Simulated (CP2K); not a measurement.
# C2H6Si (SMILES C[Si]C) at revPBE-D3(BJ)/TZV2P-MOLOPT-PBE-GTH (core potential)

Aim: the energy change on altering one bond length of C2H6Si at revPBE-D3(BJ)/TZV2P-MOLOPT-PBE-GTH (core potential), from 2 runs. 

The results are computed with CP2K 2026.2.

### Step 1. The system as given

C2H6Si has 9 atoms, charge 0, and is taken as a singlet. SMILES: `C[Si]C`. Geometry: relaxed at PBE0-D4/def2-TZVP.

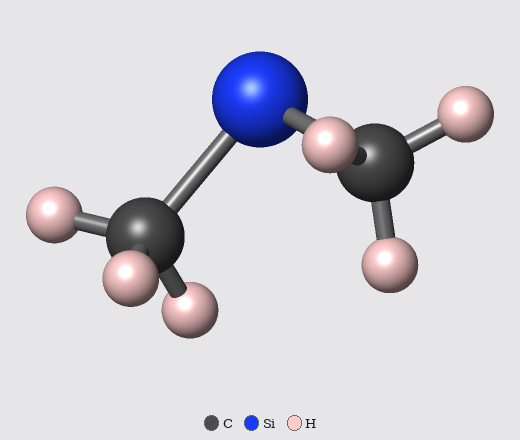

The structure, seen from a chosen angle (carbon dark grey, silicon blue, hydrogen pink).

### Step 2. A single-point energy at revPBE-D3(BJ)/TZV2P-MOLOPT-PBE-GTH (core potential)

The input, calc.inp:

```
&force_eval
  method QS
  &dft
    basis_set_file_name BASIS_MOLOPT_UZH
    potential_file_name POTENTIAL_UZH
    charge 0
    multiplicity 1
    &qs
      method GPW
      eps_default 1.0E-10
    &end
    &mgrid
      cutoff 400
      rel_cutoff 50
      ngrids 4
    &end
    &poisson
      periodic NONE
      poisson_solver MULTIPOLE
    &end
    &scf
      scf_guess ATOMIC
      eps_scf 1.0E-06
      max_scf 150
      added_mos 10
      &diagonalization
        algorithm STANDARD
      &end
      &mixing
        method BROYDEN_MIXING
        alpha 0.3
        nbuffer 8
      &end
    &end
    &xc
      &xc_functional
        &pbe
          parametrization REVPBE
        &end
      &end
      &vdw_potential
        potential_type PAIR_POTENTIAL
        &pair_potential
          type DFTD3(BJ)
          parameter_file_name dftd3.dat
          reference_functional revPBE
          r_cutoff 15
        &end
      &end
    &end
    &print
      &moments
        periodic F
        reference COM
        max_moment 1
      &end
      &mo ON
        energies T
        occupation_numbers T
        ndigits 6
        &each
          qs_scf 0
        &end
        add_last NUMERIC
      &end
      &hirshfeld OFF
      &end
    &end
  &end
  &subsys
    &cell
      abc [angstrom] 9.5 10.9 10
      periodic NONE
    &end
    &coord
      UNIT bohr
      C     -0.9966416     1.9791102    -1.5217964
      Si     1.6947064    -0.3773783    -1.7249420
      C      1.1374262    -2.0208731     1.4097357
      H     -2.7036312     0.9078244    -2.0450616
      H     -0.8309126     3.5432365    -2.8553762
      H     -1.3294223     2.7149695     0.3828585
      H     -0.8609592    -2.2544433     1.8916159
      H      2.1125248    -3.8297190     1.5822677
      H      1.9441502    -0.7502213     2.8480062
    &end
    &topology
      &center_coordinates
      &end
    &end
    &kind C
      basis_set TZV2P-MOLOPT-PBE-GTH-q4
      potential GTH-PBE-q4
    &end
    &kind Si
      basis_set TZV2P-MOLOPT-PBE-GTH-q4
      potential GTH-PBE-q4
    &end
    &kind H
      basis_set TZV2P-MOLOPT-PBE-GTH-q1
      potential GTH-PBE-q1
    &end
  &end
&end

&global
  project_name calc
  run_type ENERGY
  print_level MEDIUM
&end
```

Command:

```console
OMP_NUM_THREADS=1 cp2k.psmp -i calc.inp > calc.out 2>&1
```

Log:

```text
CP2K| version string:                                       CP2K version 2026.2
[...]
 GLOBAL| Method name                                                        CP2K
[...]
 GLOBAL| Run type                                                         ENERGY
[...]
 DFT| Spin restricted Kohn-Sham (RKS) calculation                            RKS
 DFT| Multiplicity                                                             1
[...]
 DFT| Charge                                                                   0
[...]
 FUNCTIONAL| PBE:
[...]
 QS| Method:                                                                 GPW
[...]
 QS| Density cutoff [a.u.]:                                                200.0
[...]
 QS| Relative density cutoff [a.u.]:                                        25.0
[...]
                             - Atoms:                                          9
[...]
                             - Spherical basis functions:                    171
[...]
 Number of electrons:                                                         18
[...]
     1 NoMix/Diag. 0.30E+00    1.1     0.80068922       -18.3393921829 -1.83E+01
[...]
    21 Broy./Diag. 0.30E+00    1.4     0.00000084       -18.8651968097  2.84E-07
  *** SCF run converged in    21 steps ***
[...]
  Overlap energy of the core charge distribution:               0.00000165655800
  Self energy of the core charge distribution:                -45.35964950000895
  Core Hamiltonian energy:                                     13.51650576525325
  Hartree energy:                                              19.82581164424947
  Exchange-correlation energy:                                 -6.83221972795087
  Dispersion energy:                                           -0.01564664782057
  Total energy:                                               -18.86519680971968
[...]
                     Mulliken Population Analysis
 #  Atom  Element  Kind  Atomic population                           Net charge
       1     C        1          4.131598                             -0.131598
       2     Si       2          3.722599                              0.277401
       3     C        1          4.130739                             -0.130739
       4     H        3          1.011008                             -0.011008
       5     H        3          0.979756                              0.020244
       6     H        3          1.016496                             -0.016496
       7     H        3          1.015956                             -0.015956
       8     H        3          0.979909                              0.020091
       9     H        3          1.011941                             -0.011941
 # Total charge                             18.000000                  0.000000
[...]
  Dipole moment [Debye]
    X= -0.1107722E+01 Y=  0.2319205E+00 Z=  0.1119192E+01  Total=      1.5916741
 ENERGY| Total FORCE_EVAL ( QS ) energy [hartree]            -18.865196809719677
[...]
```

Run time: 30 s. Hardware: 1 thread of Arm Neoverse V2, shared host; peak memory 1.5 GiB.

### Step 3. The distorted shape at the same level

The input, job.inp:

```
&GLOBAL
    PROJECT_NAME job
    RUN_TYPE ENERGY
    PRINT_LEVEL MEDIUM
&END GLOBAL

&FORCE_EVAL
    METHOD QS
    &DFT
        BASIS_SET_FILE_NAME BASIS_MOLOPT_UZH
        POTENTIAL_FILE_NAME POTENTIAL_UZH
        CHARGE 0
        MULTIPLICITY 1
        &QS
            METHOD GPW
            EPS_DEFAULT 1.0E-10
        &END QS
        ! real-space grids
        &MGRID
            CUTOFF 400
            REL_CUTOFF 50
            NGRIDS 4
        &END MGRID
        &POISSON
            PERIODIC NONE
            POISSON_SOLVER MULTIPOLE
        &END POISSON
        &SCF
            SCF_GUESS ATOMIC
            EPS_SCF 1.0E-06
            MAX_SCF 40
            &OT ON
                MINIMIZER DIIS
                PRECONDITIONER FULL_ALL
            &END OT
            &OUTER_SCF
                EPS_SCF 1.0E-06
                MAX_SCF 10
            &END OUTER_SCF
        &END SCF
        ! functional
        &XC
            &XC_FUNCTIONAL
                &PBE
                    PARAMETRIZATION REVPBE
                &END PBE
            &END XC_FUNCTIONAL
            &VDW_POTENTIAL
                POTENTIAL_TYPE PAIR_POTENTIAL
                &PAIR_POTENTIAL
                    TYPE DFTD3(BJ)
                    PARAMETER_FILE_NAME dftd3.dat
                    REFERENCE_FUNCTIONAL revPBE
                    R_CUTOFF 15
                &END PAIR_POTENTIAL
            &END VDW_POTENTIAL
        &END XC
        &PRINT
            &MOMENTS
                PERIODIC F
                REFERENCE COM
                MAX_MOMENT 1
            &END MOMENTS
            &MO_CUBES
                NLUMO 3
                NHOMO -1
                WRITE_CUBE F
            &END MO_CUBES
            &HIRSHFELD OFF
            &END HIRSHFELD
        &END PRINT
    &END DFT
    ! structure
    &SUBSYS
        &CELL
            ABC [angstrom] 9.6 10.9 10.2
            PERIODIC NONE
        &END CELL
        &COORD
            UNIT bohr
            C     -1.2386229     1.5979713    -1.9532153
            Si     1.4527251    -0.7585172    -2.1563608
            C      0.8954448    -2.4020120     0.9783169
            H     -2.9456125     0.5266856    -2.4764804
            H     -1.0728939     3.1620976    -3.2867950
            H     -1.5714036     2.3338307    -0.0485603
            H     -1.1029405    -2.6355821     1.4601970
            H      1.8705435    -4.2108578     1.1508489
            H      1.9441502    -0.7502213     2.8480062
        &END COORD
        &TOPOLOGY
            &CENTER_COORDINATES
            &END CENTER_COORDINATES
        &END TOPOLOGY
        &KIND C
            BASIS_SET TZV2P-MOLOPT-PBE-GTH-q4
            POTENTIAL GTH-PBE-q4
        &END KIND
        &KIND Si
            BASIS_SET TZV2P-MOLOPT-PBE-GTH-q4
            POTENTIAL GTH-PBE-q4
        &END KIND
        &KIND H
            BASIS_SET TZV2P-MOLOPT-PBE-GTH-q1
            POTENTIAL GTH-PBE-q1
        &END KIND
    &END SUBSYS
&END FORCE_EVAL
```

Command:

```console
OMP_NUM_THREADS=1 cp2k.psmp -i job.inp > job.out 2>&1
```

Log (excerpt; [...] marks lines left out):

```text
CP2K| version string:                                       CP2K version 2026.2
[...]
 GLOBAL| Method name                                                        CP2K
[...]
 GLOBAL| Run type                                                         ENERGY
[...]
 DFT| Spin restricted Kohn-Sham (RKS) calculation                            RKS
 DFT| Multiplicity                                                             1
[...]
 DFT| Charge                                                                   0
[...]
 FUNCTIONAL| PBE:
[...]
 QS| Method:                                                                 GPW
[...]
 QS| Density cutoff [a.u.]:                                                200.0
[...]
 QS| Relative density cutoff [a.u.]:                                        25.0
[...]
                             - Atoms:                                          9
[...]
                             - Spherical basis functions:                    171
[...]
 Number of electrons:                                                         18
[...]
     1 OT DIIS     0.15E+00    1.1     0.12993796       -16.4220950606 -1.64E+01
[...]
    37 OT DIIS     0.15E+00    1.2     0.00000057       -18.8330581940 -1.22E-10
  *** SCF run converged in    37 steps ***
[...]
  Overlap energy of the core charge distribution:               0.00000142190145
  Self energy of the core charge distribution:                -45.35964950000895
  Core Hamiltonian energy:                                     13.28947651254560
  Hartree energy:                                              19.99845630369981
  Exchange-correlation energy:                                 -6.74483992167769
  Dispersion energy:                                           -0.01650301041171
  Total energy:                                               -18.83305819395149
[...]
                     Mulliken Population Analysis
 #  Atom  Element  Kind  Atomic population                           Net charge
       1     C        1          4.125354                             -0.125354
       2     Si       2          3.720938                              0.279062
       3     C        1          4.169929                             -0.169929
[...]
  Dipole moment [Debye]
    X= -0.1160896E+01 Y=  0.1308372E+00 Z=  0.1001396E+01  Total=      1.5386979
[...]
 HOMO - LUMO gap [eV] :    2.094299
 ENERGY| Total FORCE_EVAL ( QS ) energy [hartree]            -18.833058193951487
[...]
```

Run time: 47 s. Hardware: 1 thread of Arm Neoverse V2, shared host; peak memory 0.84 GiB.

### Step 4. Summary of results

Level: revPBE-D3(BJ)/TZV2P-MOLOPT-PBE-GTH (core potential).

| quantity | value |
| --- | --- |
| first shape: total energy | -18.86520 Eh |
| first shape: dipole moment | 1.59 D |
| first shape: HOMO energy | -4.90 eV |
| first shape: LUMO energy | -2.81 eV |
| first shape: HOMO–LUMO gap | 2.09 eV |
| first shape: dispersion energy | -41.08 kJ/mol |
| distorted shape: total energy | -18.83306 Eh |
| distorted shape: dipole moment | 1.54 D |
| distorted shape: HOMO energy | -4.95 eV |
| distorted shape: LUMO energy | -2.86 eV |
| distorted shape: HOMO–LUMO gap | 2.09 eV |
| distorted shape: dispersion energy | -43.33 kJ/mol |
| energy change with the C3–H9 bond stretched from 1.102 to 1.432 Å | 0.875 eV |

With the C3–H9 bond stretched from 1.102 to 1.432 Å the energy rises by 0.87 eV (84.4 kJ/mol). The first shape isn't relaxed at this level, so the change isn't measured from a minimum.
